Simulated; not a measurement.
# Geometry relaxation of GdBr3 (part 1 of 3)

- system: GdBr3 (24 atoms in the cell)
- method: DFT PBE+U, scalar-relativistic, plane waves, PAW, Ueff = 4 eV on Gd f, spin-polarised

The structure was built on a prototype by a generator; it need not be a known phase. It belongs to a series of runs on one base structure; here: the perfect supercell shaken and relaxed. Figures and captions count atoms from 1; the log counts them from 0 in places.

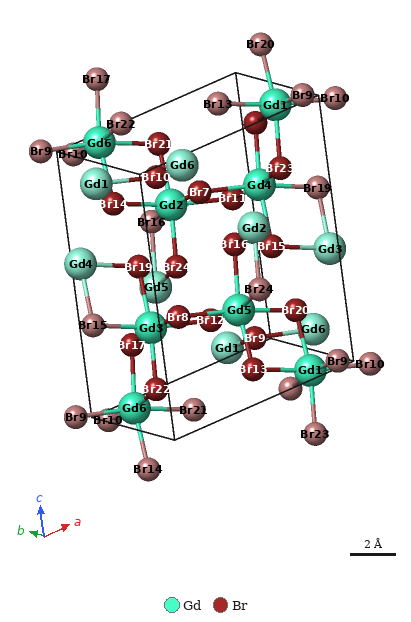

Fig. 1: The structure as given in the input (ball-and-stick view of the cell of the calculation, seen slightly off an axis; neighbours outside the cell are drawn fainter; atoms are numbered from 1 in the order of the input). An atom can appear more than once, as a periodic image. Near neighbours in the periodic cell (some may lie outside the picture): Gd has 6 Br at 2.75 to 3.00 Å; Br has 2 Gd at 2.75 to 3.00 Å.

## Input
```yaml
crystal:
  lattice:
    - [-1.2914225081, -6.3870710517, -7.2847202249]
    - [-1.2914225081, 6.3870710517, -7.2847202249]
    - [9.7914601797, 0.0, -7.2807427048]
  atoms:
    - { symbol: Gd, position: [0.8364092959, 0.1694054418, -0.0011532187], spin: 7.68 }
    - { symbol: Gd, position: [0.4960102367, 0.8328747497, 0.6665226389], spin: 7.68 }
    - { symbol: Gd, position: [0.163664097, 0.5010582602, 0.3318296636], spin: 7.68 }
    - { symbol: Gd, position: [0.8363038867, 0.4990470182, 0.6692422971], spin: 7.68 }
    - { symbol: Gd, position: [0.5028728545, 0.1751901883, 0.3249723071], spin: 7.68 }
    - { symbol: Gd, position: [0.163295621, 0.8380451289, 0.9996631086], spin: 7.68 }
    - { symbol: Br, position: [0.5283259742, 0.5315702815, 0.7304078596] }
    - { symbol: Br, position: [0.1890941697, 0.1971323195, 0.3906909178] }
    - { symbol: Br, position: [0.8552468164, 0.856409524, 0.0566637449] }
    - { symbol: Br, position: [0.1470262685, 0.1443397552, 0.9337246996] }
    - { symbol: Br, position: [0.811053474, 0.7973341869, 0.6004428285] }
    - { symbol: Br, position: [0.4782313684, 0.4829211254, 0.2678765889] }
    - { symbol: Br, position: [0.5285791439, 0.1540357548, 0.0959244919] }
    - { symbol: Br, position: [0.1861708006, 0.8181875539, 0.7645717339] }
    - { symbol: Br, position: [0.8533545391, 0.4842705718, 0.4342042198] }
    - { symbol: Br, position: [0.5126412695, 0.1441720045, 0.5716986665] }
    - { symbol: Br, position: [0.1796588398, 0.8034064498, 0.236156192] }
    - { symbol: Br, position: [0.8501100478, 0.4801449659, 0.8999688191] }
    - { symbol: Br, position: [0.1454349938, 0.507619528, 0.5664445052] }
    - { symbol: Br, position: [0.8037310652, 0.1734669182, 0.2350421735] }
    - { symbol: Br, position: [0.4795444407, 0.8461503226, 0.8996058363] }
    - { symbol: Br, position: [0.1581022253, 0.5219307917, 0.099805488] }
    - { symbol: Br, position: [0.826845958, 0.1892252377, 0.7614324062] }
    - { symbol: Br, position: [0.4897140975, 0.8501964572, 0.4344852578] }
basis:
  ecutwfc: 420
  xc_grid: 2
kpoints:
  mp_grid: { grid: [2, 2, 2], shift: [0.5, 0.5, 0.5] }
hamiltonian:
  xc: pbe
  hubbard: { sites: [{ species: Gd, l: f, u_eff: 4.0 }] }
scf:
  occupations: { method: gaussian, width: 0.02 }
  lower_state_search: "off"
output:
  forces: true
  stress: false
  eigenvalues: true
  populations: true
magnetization:
  spin_polarized: true
relax:
  adjacent_minimum: "off"
  f_tol: 0.03
  max_steps: 25
```

Launch command:
```bash
dft run input.yaml --threads 8 --pin off --max-ram 14336MiB --backend cpu --events-out ev --progress --plain --runs-dir out
```

## The program's output
```
Gd: projections on atomic orbitals take those of the free atom [Kr 4d10] 4f7 5s2 5p6 5d1 6s2, of charge +0.00 (hamiltonian.pseudopotentials.projection_atoms); the dataset's partial waves leave at most 2.5e-4 of an orbital's norm unspanned inside its sphere
Br: projections on atomic orbitals take those of the free atom [Ar 3d10] 4s2 4p5, of charge +0.00 (hamiltonian.pseudopotentials.projection_atoms); the dataset's partial waves leave at most 2.8e-6 of an orbital's norm unspanned inside its sphere
Engine: dft, aarch64-unknown-linux-gnu
Pseudopotentials: kind: paw
Pseudopotential: Gd, paw, valence charge 18, recommended cutoff 420 eV (normal), Gd.paw
Pseudopotential: Br, paw, valence charge 7, recommended cutoff 420 eV (normal), Br.paw
Functional definition: PBE
  parameter kappa = 0.804
  parameter beta = 0.06672455060314922
  exchange = pbe_x(kappa = kappa, mu = beta*pi^2/3)
  correlation = pbe_c(beta = beta)
Crystal: 24 atoms, lattice volume = 1031.264 Å³
Basis set: ecut = 420 eV, 20171 PW (Γ), exchange–correlation on 144×144×180 points (8 copies of the dense FFT grid, shifted against one another)
Bands: 169, of which v1, the nominal top of the filled ones, is band 117 counted from 1 (116 counted from 0)
Symmetry: 1 space group operations
Space group: P1 (ITA 1), of the structure as read, at distance tolerance 1.0e-4 Å
Magnetic group: BNS 1.1 (UNI 1), of the structure as read, at distance tolerance 1.0e-4 Å
k-points: 4 of 8 (time reversal used)
Non-local potential: Gd, projectors of the file, l = 0: 3, l = 1: 2, l = 2: 2, l = 3: 3
Non-local potential: Br, projectors of the file, l = 0: 2, l = 1: 2, l = 2: 2
PAW form: soft (Blöchl's): semilocal exchange-correlation on the pseudo side does not see the compensation charge
PAW one-centre angular grid: Gd, 590 points (default); XC on 64 Gauss nodes
PAW one-centre angular grid: Br, 110 points (default); XC on 64 Gauss nodes
Initial density: superposition of atomic densities (chi_scale 0.1, normalization cell, long waves kept (reshape's long-wave potential 0.12 eV rms))
Starting moments: Σ|m| = 46.08 μB on 6 of 24 sites
Initial wavefunctions: pseudopotential atomic-orbital guess
Functional: x = pbe(κ = 0.804, μ = 0.2195149727645171), c = pbe(β = 0.06672455060314922)
SCF iter   1: F=—  HF=-106205.451990 eV  |F-HF|=—  |Δ(HF+E_count)|=         —  Δρ=3.76e-1 (↑1.19e-1 ↓3.76e-1)  dr2=3.59e3  dr2_m=1.83e2  M=6.569 μB ∫|m|=6.912 μB  β_m=0.30  ethr=3.10e-3  ⟨swp⟩=7.1  Hψ=5814  notcnv=0  defer=1
preconditioner: auto → Resta (q_TF=auto, 2.131 Å⁻¹)  ε∞=5.0  [insulator: Δε(μ)=0.031 eV  Ē_g=7.915 eV  σ=0.020 eV  W_gap=0.72  n_scr=160 (ndim 8)  ℏωp=15.8 eV  f_vac=0.202  D(μ)=11.80/eV (n_scr^D=46)  ε∞_Penn≈5.0]
spin=Collinear: Resta preconditioning applied to the charge; magnetization (m = ρ↑ − ρ↓) channel mixes plain (no charge-response kernel on spin).
SCF iter   2: F=—  HF=-106955.521371 eV  |F-HF|=—  |Δ(HF+E_count)|=    7.50e2  Δρ=4.08e-1 (↑4.08e-1 ↓2.23e-1)  dr2=4.50e3  dr2_m=9.15e1  M=6.145 μB ∫|m|=6.328 μB  β_m=0.30  ethr=3.10e-3  ⟨swp⟩=16.9  Hψ=11025  notcnv=0  defer=261
preconditioner: auto → none  [metal: Δε(μ)=0.007 eV  Ē_g=14.060 eV  σ=0.020 eV  W_gap=0.20  n_scr=160 (ndim 8)  ℏωp=14.2 eV  f_vac=0.150  D(μ)=26.22/eV (n_scr^D=164)]
SCF iter   3: F=—  HF=-106168.690379 eV  |F-HF|=—  |Δ(HF+E_count)|=    7.87e2  Δρ=2.01e-1 (↑1.34e-1 ↓2.01e-1)  dr2=1.09e3  dr2_m=3.91e1  M=30.551 μB ∫|m|=30.709 μB  β_m=0.30  ethr=3.10e-3  ⟨swp⟩=14.9  Hψ=7844  notcnv=0  defer=225
SCF iter   4: F=—  HF=-106349.916724 eV  |F-HF|=—  |Δ(HF+E_count)|=    1.81e2  Δρ=2.81e-1 (↑2.81e-1 ↓2.57e-1)  dr2=4.23e3  dr2_m=6.51e1  M=1.538 μB ∫|m|=3.186 μB  β_m=0.30  ethr=3.10e-3  ⟨swp⟩=11.2  Hψ=6213  notcnv=0  defer=224
SCF iter   5: F=—  HF=-106193.726359 eV  |F-HF|=—  |Δ(HF+E_count)|=    1.56e2  Δρ=2.22e-1 (↑1.92e-1 ↓2.22e-1)  dr2=1.56e3  dr2_m=1.66e2  M=24.788 μB ∫|m|=26.542 μB  β_m=0.30  ethr=3.10e-3  ⟨swp⟩=6.1  Hψ=5734  notcnv=0  defer=227
SCF iter   6: F=—  HF=-106129.695272 eV  |F-HF|=—  |Δ(HF+E_count)|=    6.40e1  Δρ=2.20e-1 (↑1.71e-1 ↓2.20e-1)  dr2=1.48e3  dr2_m=1.24e2  M=23.539 μB ∫|m|=24.331 μB  β_m=0.30  ethr=3.10e-3  ⟨swp⟩=7.1  Hψ=3355  notcnv=0  defer=199
SCF iter   7: F=—  HF=-106115.413230 eV  |F-HF|=—  |Δ(HF+E_count)|=    1.43e1  Δρ=1.92e-1 (↑1.60e-1 ↓1.92e-1)  dr2=1.11e3  dr2_m=1.19e2  M=28.000 μB ∫|m|=28.757 μB  β_m=0.30  ethr=3.10e-3  ⟨swp⟩=7.8  Hψ=3501  notcnv=0  defer=212
SCF iter   8: F=—  HF=-106125.763100 eV  |F-HF|=—  |Δ(HF+E_count)|=    1.03e1  Δρ=1.61e-1 (↑1.61e-1 ↓1.54e-1)  dr2=1.14e3  dr2_m=5.55e1  M=28.000 μB ∫|m|=28.514 μB  β_m=0.30  ethr=3.10e-3  ⟨swp⟩=9.2  Hψ=3658  notcnv=0  defer=213
SCF iter   9: F=—  HF=-106120.001741 eV  |F-HF|=—  |Δ(HF+E_count)|=    5.76e0  Δρ=1.53e-1 (↑1.08e-1 ↓1.53e-1)  dr2=3.74e1  dr2_m=1.59e2  M=42.000 μB ∫|m|=42.342 μB  β_m=1.00  ethr=3.10e-3  ⟨swp⟩=10.1  Hψ=3836  notcnv=0  defer=212
SCF iter  10: F=—  HF=-106145.949090 eV  |F-HF|=—  |Δ(HF+E_count)|=    2.59e1  Δρ=2.83e-1 (↑2.83e-1 ↓4.87e-2)  dr2=1.50e3  dr2_m=1.46e2  M=32.146 μB ∫|m|=33.097 μB  β_m=0.30  ethr=3.10e-3  ⟨swp⟩=10.4  Hψ=5976  notcnv=0  defer=245
SCF iter  11: F=—  HF=-106125.669154 eV  |F-HF|=—  |Δ(HF+E_count)|=    2.03e1  Δρ=1.70e-1 (↑1.70e-1 ↓6.25e-2)  dr2=7.09e2  dr2_m=4.24e1  M=38.242 μB ∫|m|=39.025 μB  β_m=0.30  ethr=3.10e-3  ⟨swp⟩=11.2  Hψ=4502  notcnv=0  defer=212
SCF iter  12: F=—  HF=-106119.515011 eV  |F-HF|=—  |Δ(HF+E_count)|=    6.15e0  Δρ=6.16e-2 (↑5.07e-2 ↓6.16e-2)  dr2=1.58e1  dr2_m=2.84e1  M=42.000 μB ∫|m|=42.856 μB  β_m=0.30  ethr=3.10e-3  ⟨swp⟩=11.8  Hψ=5251  notcnv=0  defer=215
SCF iter  13: F=—  HF=-106128.342564 eV  |F-HF|=—  |Δ(HF+E_count)|=    8.83e0  Δρ=4.49e-2 (↑3.57e-2 ↓4.49e-2)  dr2=1.04e1  dr2_m=1.44e1  M=42.000 μB ∫|m|=42.891 μB  β_m=0.30  ethr=3.10e-3  ⟨swp⟩=6.6  Hψ=2188  notcnv=0  defer=216
SCF iter  14: F=—  HF=-106131.352040 eV  |F-HF|=—  |Δ(HF+E_count)|=    3.01e0  Δρ=3.03e-2 (↑2.73e-2 ↓3.03e-2)  dr2=3.05e0  dr2_m=7.37e0  M=42.000 μB ∫|m|=42.910 μB  β_m=0.30  ethr=3.10e-3  ⟨swp⟩=8.5  Hψ=3211  notcnv=0  defer=216
Mixer restart at iter 14: flushing history
spin-set hold released at iteration 14 (site moments contracting): the magnetisation degrees of freedom join the quasi-Newton model from the next iteration; the mixer history was flushed
SCF iter  15: F=—  HF=-106132.983568 eV  |F-HF|=—  |Δ(HF+E_count)|=    1.63e0  Δρ=2.16e-2 (↑1.94e-2 ↓2.16e-2)  dr2=3.47e-1  dr2_m=3.90e0  M=42.000 μB ∫|m|=42.962 μB  β_m=0.64  ethr=1.30e-3  ⟨swp⟩=7.5  Hψ=3468  notcnv=0  defer=213
SCF iter  16: F=—  HF=-106139.041799 eV  |F-HF|=—  |Δ(HF+E_count)|=    6.06e0  Δρ=1.07e-2 (↑1.07e-2 ↓8.10e-3)  dr2=1.15e1  dr2_m=4.10e-2  M=42.000 μB ∫|m|=42.691 μB  β_m=0.48  ethr=1.48e-4  ⟨swp⟩=11.0  Hψ=4952  notcnv=0  defer=233
SCF iter  17: F=—  HF=-106135.505050 eV  |F-HF|=—  |Δ(HF+E_count)|=    3.54e0  Δρ=1.18e-3 (↑1.11e-3 ↓1.18e-3)  dr2=1.60e-1  dr2_m=5.08e-4  M=42.000 μB ∫|m|=42.894 μB  β_m=0.40  ethr=1.48e-4  ⟨swp⟩=9.0  Hψ=5270  notcnv=0  defer=227
SCF iter  18: F=—  HF=-106135.457026 eV  |F-HF|=—  |Δ(HF+E_count)|=   4.80e-2  Δρ=3.36e-4 (↑2.48e-4 ↓3.36e-4)  dr2=2.09e-3  dr2_m=4.04e-4  M=42.000 μB ∫|m|=42.890 μB  β_m=0.44  ethr=6.85e-5  ⟨swp⟩=7.8  Hψ=3437  notcnv=0  defer=210
SCF iter  19: F=—  HF=-106135.456545 eV  |F-HF|=—  |Δ(HF+E_count)|=   4.81e-4  Δρ=1.38e-4 (↑9.82e-5 ↓1.38e-4)  dr2=2.58e-4  dr2_m=6.69e-5  M=42.000 μB ∫|m|=42.883 μB  β_m=0.51  ethr=8.92e-7  ⟨swp⟩=2.6  Hψ=2500  notcnv=0  defer=210
SCF iter  20: F=—  HF=-106135.456582 eV  |F-HF|=—  |Δ(HF+E_count)|=   3.72e-5  Δρ=5.18e-5 (↑4.82e-5 ↓5.18e-5)  dr2=1.33e-4  dr2_m=1.07e-5  M=42.000 μB ∫|m|=42.879 μB  β_m=0.49  ethr=1.10e-7  ⟨swp⟩=2.2  Hψ=2152  notcnv=0  defer=210
SCF iter  21: F=-106135.456563 eV  HF=-106135.456573 eV  |F-HF|=1.00e-5  |Δ(HF+E_count)|=   8.80e-6  Δρ=2.65e-5 (↑2.06e-5 ↓2.65e-5)  dr2=1.83e-5  dr2_m=2.98e-6  M=42.000 μB ∫|m|=42.877 μB  ethr=9.62e-9  ⟨swp⟩=15.1  Hψ=10321  notcnv=0
SCF 1 converged in 21 iterations: F = -106135.456563 eV  dr2 = 1.83e-5
  greatest PAW one-centre occupation: 0.999 electrons in one spin orbital (limit 2), on the Gd atom at site 2 (counted from 0), in its partial waves of l = 0
relax step   1: F+E_penalty+E_count = -106135.45656348 eV  Δ(F+E_penalty+E_count) = +0.000e0 eV  max|allowed force component| = 8.566e-1 eV/Å  Δτ_max = 0.0000 Å  (21 SCF iters, dr2 threshold 2.25e-5 eV, accepted)
Initial density: handed on by an earlier stage of this run
Starting moments: Σ|m| = 46.08 μB on 6 of 24 sites; this step starts from the density that it was given
Initial wavefunctions: those handed on with the density
iter 1 solved again at ethr=1.02e-4 eV; its pass at ethr=3.10e-3 eV (dr2=2.38e-1 eV) is discarded
SCF iter   1: F=—  HF=-106134.492639 eV  |F-HF|=—  |Δ(HF+E_count)|=         —  Δρ=2.01e-2 (↑1.72e-2 ↓2.01e-2)  dr2=2.36e-1  dr2_m=3.24e0  M=42.000 μB ∫|m|=42.891 μB  β_m=0.30  ethr=1.02e-4  ⟨swp⟩=2.0  Hψ=5354  notcnv=0  defer=204
preconditioner: auto → Resta (q_TF=auto, 2.131 Å⁻¹)  ε∞=4.0  [insulator: Δε(μ)=3.651 eV  Ē_g=9.107 eV  σ=0.020 eV  W_gap=1.00  n_scr=160 (ndim 8)  ℏωp=15.8 eV  f_vac=0.244  D(μ)=0.00/eV (n_scr^D=0)  ε∞_Penn≈4.0]
spin=Collinear: Resta preconditioning applied to the charge; magnetization (m = ρ↑ − ρ↓) channel mixes plain (no charge-response kernel on spin).
SCF iter   2: F=—  HF=-106135.009612 eV  |F-HF|=—  |Δ(HF+E_count)|=   5.17e-1  Δρ=1.45e-2 (↑1.24e-2 ↓1.45e-2)  dr2=1.04e-1  dr2_m=1.69e0  M=42.000 μB ∫|m|=42.888 μB  β_m=0.65  ethr=1.01e-4  ⟨swp⟩=3.8  Hψ=2350  notcnv=0  defer=204
SCF iter   3: F=—  HF=-106135.619123 eV  |F-HF|=—  |Δ(HF+E_count)|=   6.10e-1  Δρ=3.74e-4 (↑3.74e-4 ↓2.94e-4)  dr2=2.68e-3  dr2_m=5.88e-4  M=42.000 μB ∫|m|=42.886 μB  β_m=0.68  ethr=4.46e-5  ⟨swp⟩=4.4  Hψ=2649  notcnv=0  defer=204
SCF iter   4: F=—  HF=-106135.618575 eV  |F-HF|=—  |Δ(HF+E_count)|=   5.49e-4  Δρ=1.63e-4 (↑1.63e-4 ↓1.32e-4)  dr2=9.51e-4  dr2_m=4.54e-5  M=42.000 μB ∫|m|=42.885 μB  β_m=0.65  ethr=1.14e-6  ⟨swp⟩=3.0  Hψ=2658  notcnv=0  defer=204
SCF iter   5: F=—  HF=-106135.618232 eV  |F-HF|=—  |Δ(HF+E_count)|=   3.42e-4  Δρ=5.93e-5 (↑5.93e-5 ↓5.56e-5)  dr2=2.04e-4  dr2_m=7.30e-6  M=42.000 μB ∫|m|=42.886 μB  β_m=0.82  ethr=4.06e-7  ⟨swp⟩=2.0  Hψ=2242  notcnv=0  defer=204
SCF iter   6: F=-106135.618236 eV  HF=-106135.618239 eV  |F-HF|=3.38e-6  |Δ(HF+E_count)|=   6.69e-6  Δρ=2.01e-5 (↑2.01e-5 ↓1.82e-5)  dr2=3.06e-5  dr2_m=5.60e-7  M=42.000 μB ∫|m|=42.886 μB  ethr=1.96e-8  ⟨swp⟩=11.9  Hψ=7753  notcnv=0
SCF 2 converged in 6 iterations: F = -106135.618236 eV  dr2 = 3.06e-5
  greatest PAW one-centre occupation: 0.999 electrons in one spin orbital (limit 2), on the Gd atom at site 5 (counted from 0), in its partial waves of l = 0
relax step   2: F+E_penalty+E_count = -106135.61823570 eV  Δ(F+E_penalty+E_count) = -1.617e-1 eV  max|allowed force component| = 2.619e-1 eV/Å  Δτ_max = 0.1920 Å  (6 SCF iters, dr2 threshold 4.59e-5 eV, accepted)
SCF iter   1: F=—  HF=-106135.241487 eV  |F-HF|=—  |Δ(HF+E_count)|=         —  Δρ=1.25e-2 (↑1.07e-2 ↓1.25e-2)  dr2=7.24e-2  dr2_m=1.26e0  M=42.000 μB ∫|m|=42.883 μB  β_m=0.30  ethr=2.67e-4  ⟨swp⟩=4.2  Hψ=3036  notcnv=0  defer=204
preconditioner: auto → Resta (q_TF=auto, 2.131 Å⁻¹)  ε∞=4.0  [insulator: Δε(μ)=3.702 eV  Ē_g=9.114 eV  σ=0.020 eV  W_gap=1.00  n_scr=160 (ndim 8)  ℏωp=15.8 eV  f_vac=0.246  D(μ)=0.00/eV (n_scr^D=0)  ε∞_Penn≈4.0]
spin=Collinear: Resta preconditioning applied to the charge; magnetization (m = ρ↑ − ρ↓) channel mixes plain (no charge-response kernel on spin).
SCF iter   2: F=—  HF=-106135.442788 eV  |F-HF|=—  |Δ(HF+E_count)|=   2.01e-1  Δρ=9.03e-3 (↑7.74e-3 ↓9.03e-3)  dr2=3.03e-2  dr2_m=6.58e-1  M=42.000 μB ∫|m|=42.882 μB  β_m=0.65  ethr=3.09e-5  ⟨swp⟩=2.5  Hψ=2730  notcnv=0  defer=204
SCF iter   3: F=—  HF=-106135.680772 eV  |F-HF|=—  |Δ(HF+E_count)|=   2.38e-1  Δρ=1.72e-4 (↑1.72e-4 ↓1.72e-4)  dr2=3.64e-4  dr2_m=1.98e-4  M=42.000 μB ∫|m|=42.878 μB  β_m=0.73  ethr=1.29e-5  ⟨swp⟩=3.2  Hψ=2588  notcnv=0  defer=204
SCF iter   4: F=—  HF=-106135.680877 eV  |F-HF|=—  |Δ(HF+E_count)|=   1.05e-4  Δρ=7.16e-5 (↑7.16e-5 ↓5.52e-5)  dr2=1.57e-4  dr2_m=9.60e-6  M=42.000 μB ∫|m|=42.878 μB  β_m=0.70  ethr=1.56e-7  ⟨swp⟩=2.0  Hψ=2330  notcnv=0  defer=204
SCF iter   5: F=—  HF=-106135.680811 eV  |F-HF|=—  |Δ(HF+E_count)|=   6.56e-5  Δρ=2.63e-5 (↑2.63e-5 ↓2.17e-5)  dr2=3.33e-5  dr2_m=1.22e-6  M=42.000 μB ∫|m|=42.878 μB  β_m=0.67  ethr=6.71e-8  ⟨swp⟩=2.0  Hψ=2278  notcnv=0  defer=204
SCF iter   6: F=—  HF=-106135.680806 eV  |F-HF|=—  |Δ(HF+E_count)|=   4.89e-6  Δρ=8.74e-6 (↑8.74e-6 ↓8.26e-6)  dr2=7.55e-6  dr2_m=8.81e-8  M=42.000 μB ∫|m|=42.878 μB  β_m=0.84  ethr=1.42e-8  ⟨swp⟩=3.0  Hψ=2414  notcnv=0  defer=204
SCF iter   7: F=-106135.680808 eV  HF=-106135.680808 eV  |F-HF|=1.35e-8  |Δ(HF+E_count)|=   1.93e-6  Δρ=2.55e-6 (↑2.55e-6 ↓2.39e-6)  dr2=8.03e-7  dr2_m=2.07e-9  M=42.000 μB ∫|m|=42.878 μB  ethr=1.83e-9  ⟨swp⟩=13.8  Hψ=6157  notcnv=0
SCF 3 converged in 7 iterations: F = -106135.680808 eV  dr2 = 8.03e-7
  greatest PAW one-centre occupation: 0.999 electrons in one spin orbital (limit 2), on the Gd atom at site 3 (counted from 0), in its partial waves of l = 0
relax step   3: F+E_penalty+E_count = -106135.68080812 eV  Δ(F+E_penalty+E_count) = -6.257e-2 eV  max|allowed force component| = 8.239e-3 eV/Å  Δτ_max = 0.1037 Å  (7 SCF iters, dr2 threshold 4.29e-6 eV, accepted)
iter 1 solved again at ethr=3.43e-10 eV; its pass at ethr=3.10e-3 eV (dr2=8.03e-7 eV) is discarded
SCF iter   1: F=—  HF=-106135.680808 eV  |F-HF|=—  |Δ(HF+E_count)|=         —  Δρ=2.56e-6 (↑2.56e-6 ↓2.39e-6)  dr2=8.03e-7  dr2_m=2.11e-9  M=42.000 μB ∫|m|=42.878 μB  β_m=0.30  ethr=3.43e-10  ⟨swp⟩=1.0  Hψ=3184  notcnv=0
preconditioner: auto → Resta (q_TF=auto, 2.131 Å⁻¹)  ε∞=4.0  [insulator: Δε(μ)=3.753 eV  Ē_g=9.117 eV  σ=0.020 eV  W_gap=1.00  n_scr=160 (ndim 8)  ℏωp=15.8 eV  f_vac=0.246  D(μ)=0.00/eV (n_scr^D=0)  ε∞_Penn≈4.0]
spin=Collinear: Resta preconditioning applied to the charge; magnetization (m = ρ↑ − ρ↓) channel mixes plain (no charge-response kernel on spin).
SCF iter   2: F=—  HF=-106135.680808 eV  |F-HF|=—  |Δ(HF+E_count)|=   3.06e-8  Δρ=1.90e-6 (↑1.90e-6 ↓1.81e-6)  dr2=5.01e-7  dr2_m=9.43e-10  M=42.000 μB ∫|m|=42.878 μB  β_m=0.65  ethr=3.43e-10  ⟨swp⟩=1.0  Hψ=1148  notcnv=0
SCF iter   3: F=-106135.680808 eV  HF=-106135.680808 eV  |F-HF|=2.55e-9  |Δ(HF+E_count)|=   1.51e-7  Δρ=8.08e-7 (↑8.08e-7 ↓6.76e-7)  dr2=7.49e-8  dr2_m=1.72e-10  M=42.000 μB ∫|m|=42.878 μB  ethr=4.27e-11  ⟨swp⟩=4.1  Hψ=5047  notcnv=0
SCF 4 converged in 3 iterations: F = -106135.680808 eV  dr2 = 7.49e-8
relax step   4: F+E_penalty+E_count = -106135.68080829 eV  Δ(F+E_penalty+E_count) = -1.722e-7 eV  max|allowed force component| = 8.206e-3 eV/Å  Δτ_max = 0.0000 Å  (3 SCF iters, accepted)
```

The PBE+U relaxation behind this (24 atoms in its input) took 3.2 min on 8 threads of Arm Neoverse V2, with a peak memory of 5.9 GiB. The host was shared, so the time is rough. The program was a development build.
